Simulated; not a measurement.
**MgO (magnesium oxide): levels of theory compared**

We compute a comparison of 6 runs (UHF/STO-3G, BHLYP/STO-3G, CAM-B3LYP/STO-3G, HSE06/STO-3G, SVWN5/STO-3G, BCCD(T)/STO-3G) of MgO (magnesium oxide). 

The calculation is run with an electronic-structure code.

45 further runs of the same task are left out: 4 that didn't finish, 41 set aside as unsound or not needed.

## (1) Starting point

The species is MgO (2 atoms), meant as a singlet with charge 0. As SMILES, `[O]=[Mg]`. The Mg2–O1 distance was set to 2.463 Å, away from the relaxed value.

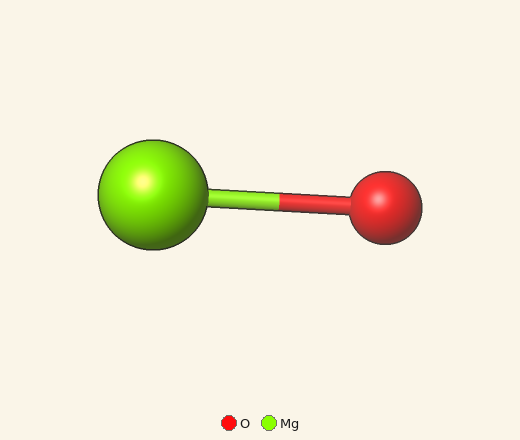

The structure, seen from a chosen angle (oxygen red, magnesium green).

## (2) A single-point energy at UHF/STO-3G (run 1)

Contents of molecule.yaml:

```yaml
crystal:
  periodic: [false, false, false]
  atoms:
    - {symbol: O, position_ang: [0.000000, 0.000000, -0.821030]}
    - {symbol: Mg, position_ang: [0.000000, 0.000000, 1.641970]}
basis:
  gaussian:
    orbitals: STO-3G
magnetization:
  spin_polarized: true
hamiltonian:
  xc: hf
accuracy: high
```

Run with:

```
$ dft run molecule.yaml --threads 1 --pin off --max-ram 2610MiB --events-out events.jsonl --progress --plain --runs-dir runs
```

The log of the run:

```text
Warning: RAYON_NUM_THREADS=1 ignored (pool sized by the plan → 1); use --threads N
Functional definition: HF
  name "HF"
  exchange = exact_x
  correlation = 0
218 factors; integrals over basis functions are off by at most 3.9e-8 eV
mean field evaluation 1: about -7347.2038 eV, gradient 2.8e1 eV
mean field evaluation 2: about -7347.2053 eV, gradient 2.8e1 eV
mean field evaluation 4: about -7359.9978 eV, gradient 2.0e1 eV
mean field evaluation 8: about -7366.3113 eV, gradient 1.1e-1 eV
mean field evaluation 16: about -7366.3048 eV, gradient 1.0e-8 eV
mean field evaluation 32: about -7368.3544 eV, gradient 9.0e-7 eV
mean field evaluation 64: about -7368.1985 eV, gradient 3.8e-1 eV
mean field evaluation 96: about -7367.6031 eV, gradient 3.9e0 eV
mean field evaluation 128: about -7368.1641 eV, gradient 1.6e0 eV
mean field evaluation 160: about -7367.6563 eV, gradient 3.6e-1 eV
mean field evaluation 192: about -7366.4700 eV, gradient 5.3e-2 eV
mean field -7368.35438818 eV, -270.7820293157 hartree, gradient 9.9e-9 eV, S^2 1.074034; 14 other end points of the search recorded, 0 dependent functions left out
reference -7368.35438818 eV, -270.7820293157 hartree; 10, 10 occupied and 4, 4 virtual orbitals, 218 factors
Total energy: -7368.35438818 eV, -270.7820293157 hartree
```

Run time: 0.12 s. Hardware: 1 thread of AMD EPYC 9R45 (Zen 5), shared host.

## (3) The energy at BHLYP/STO-3G (run 2)

Contents of molecule.yaml:

```yaml
crystal:
  periodic: [false, false, false]
  atoms:
    - symbol: O
      position_ang: [0.000000, 0.000000, -0.821030]
    - symbol: Mg
      position_ang: [0.000000, 0.000000, 1.641970]
basis:
  gaussian: {orbitals: STO-3G}
accuracy: high
hamiltonian: {xc: {name: BHLYP}}
```

Run with:

```
$ dft run molecule.yaml --threads 1 --pin off --max-ram 2610MiB --events-out events.jsonl --progress --plain --runs-dir runs
```

The log of the run:

```text
Warning: RAYON_NUM_THREADS=1 ignored (pool sized by the plan → 1); use --threads N
Functional definition: BHLYP
  name "BHLYP"
  parameter a = 0.5
  exchange = (1 - a)*b88_x + a*exact_x
  correlation = lyp_c
218 factors; integrals over basis functions are off by at most 3.9e-8 eV
mean field evaluation 1: about -7364.2299 eV, gradient 4.1e1 eV
mean field evaluation 2: about -7116.2883 eV, gradient 1.8e2 eV
mean field evaluation 4: about -7376.8408 eV, gradient 4.1e1 eV
mean field evaluation 8: about -7360.4082 eV, gradient 3.6e1 eV
mean field evaluation 16: about -7386.2149 eV, gradient 1.5e0 eV
mean field evaluation 32: about -7386.2914 eV, gradient 1.2e-8 eV
mean field -7386.29138789 eV, -271.4412018969 hartree, gradient 1.2e-8 eV, S^2 0.000000; 1 other end points of the search recorded, 0 dependent functions left out
reference -7386.29140245 eV, -271.4412024320 hartree; 10, 10 occupied and 4, 4 virtual orbitals, 218 factors
Total energy: -7386.29140245 eV, -271.4412024320 hartree
```

It took 0.28 s on 1 thread of AMD EPYC 9R45 (Zen 5), shared host.

## (4) The energy at CAM-B3LYP/STO-3G (run 3)

Contents of in.yaml:

```yaml
crystal:
  periodic: [false, false, false]
  atoms:
    - {symbol: O, position_ang: [0.000000, 0.000000, -0.821030]}
    - {symbol: Mg, position_ang: [0.000000, 0.000000, 1.641970]}
basis:
  gaussian: {orbitals: STO-3G}
hamiltonian: {xc: {name: CAM-B3LYP}}
accuracy: high
```

Run with:

```
$ dft run in.yaml --threads 1 --pin off --max-ram 2610MiB --events-out events.jsonl --progress --plain --runs-dir runs
```

The log of the run, cut to the lines that bear on the results:

```text
Warning: RAYON_NUM_THREADS=1 ignored (pool sized by the plan → 1); use --threads N
Functional definition: CAM-B3LYP
  name "CAM-B3LYP"
[...]
218 factors; integrals over basis functions are off by at most 3.9e-8 eV
114 factors; integrals over basis functions are off by at most 2.1e-9 eV
[...]
mean field -7385.36949612 eV, -271.4073229992 hartree, gradient 4.8e-8 eV, S^2 0.000000; 1 other end points of the search recorded, 0 dependent functions left out
reference -7385.36950644 eV, -271.4073233783 hartree; 10, 10 occupied and 4, 4 virtual orbitals, 218 factors
Total energy: -7385.36950644 eV, -271.4073233783 hartree
```

It took 0.32 s on 1 thread of AMD EPYC 9R45 (Zen 5), shared host.

Runs 4 to 5 aren't shown in full; the table further down has their settings and results.

## (5) A single-point energy at BCCD(T)/STO-3G (run 6)

Edit molecule.yaml of step 3 so:

```diff
@@ -8,4 +8,9 @@
 basis:
-  gaussian: {orbitals: STO-3G}
+  gaussian:
+    orbitals: STO-3G
+correlation:
+  method: bccd_t
+  frozen_orbitals: {Mg: 1, O: 1}
 accuracy: high
-hamiltonian: {xc: {name: BHLYP}}
+scf:
+  omitted_lower_state_checks: [cluster_reference, increment]
```

Run with:

```
$ dft run molecule.yaml --threads 1 --pin off --max-ram 2610MiB --events-out events.jsonl --progress --plain --runs-dir runs
```

The log of the run, cut to the lines that bear on the results:

```text
Warning: RAYON_NUM_THREADS=1 ignored (pool sized by the plan → 1); use --threads N
Functional definition: HF
  name "HF"
[...]
218 factors; integrals over basis functions are off by at most 3.9e-8 eV
[...]
mean field -7366.30477625 eV, -270.7067074665 hartree, gradient 1.1e-8 eV, S^2 0.000000; 7 other end points of the search recorded, 0 dependent functions left out; unrestricted orbitals would lower it
2 core orbitals not correlated: weight in the atoms' cores, before any rotation towards them, 1.000 or more for the frozen orbitals, at most 0.000 for the correlated occupied ones
reference -7366.30477625 eV, -270.7067074665 hartree; 8, 8 occupied and 4, 4 virtual orbitals, 218 factors
second order -1.56665075 eV of doubles, -0.00000000 eV of singles
cycle   1  -1.83153652 eV  change   -2.6e-1 eV  update   8.7e-2
[...]
cycle  33  -2.31839865 eV  change   4.3e-10 eV  update   1.3e-9
perturbative correction -0.05772617 eV, -0.0021213976 hartree
Total energy: -7368.68090107 eV, -270.7940284432 hartree
Checks for a lower state left out: cluster_reference, increment
```

Wall time 0.14 s (1 thread of AMD EPYC 9R45 (Zen 5), shared host).

## (6) All runs side by side

```csv
run,level,frozen core orbitals,energy (Eh),wall time
1,UHF/STO-3G,–,-270.782029,0.12 s
2,BHLYP/STO-3G,–,-271.441202,0.28 s
3,CAM-B3LYP/STO-3G,–,-271.407323,0.32 s
4,HSE06/STO-3G,–,-271.279094,0.36 s
5,SVWN5/STO-3G,–,-269.941645,0.36 s
6,BCCD(T)/STO-3G,2,-270.794028,0.14 s
```

## (7) Outcome

| quantity | value |
| --- | --- |
| run 6: total energy | -270.79403 Eh |
| run 6: correlation energy (2 core orbitals frozen) | -87.3 mEh |
| run 6: (T) correction | -2.12 mEh |

**Reading.** Totals of different functionals can't be ranked against each other. In run 6 the log says that unrestricted orbitals would lower the reference, so the values rest on an unstable closed-shell determinant (other closed-shell runs at this shape may share the fault). In runs 1, 2, 3, 4, 5, 6 the basis is minimal, so the values are rough. Spin contamination of the reference: run 1 ⟨S²⟩ = 1.07. Where it is this large, the reference is a mixture of spin states, and values that rest on it are in doubt. All runs together took 1.6 s, the longest 0.36 s.
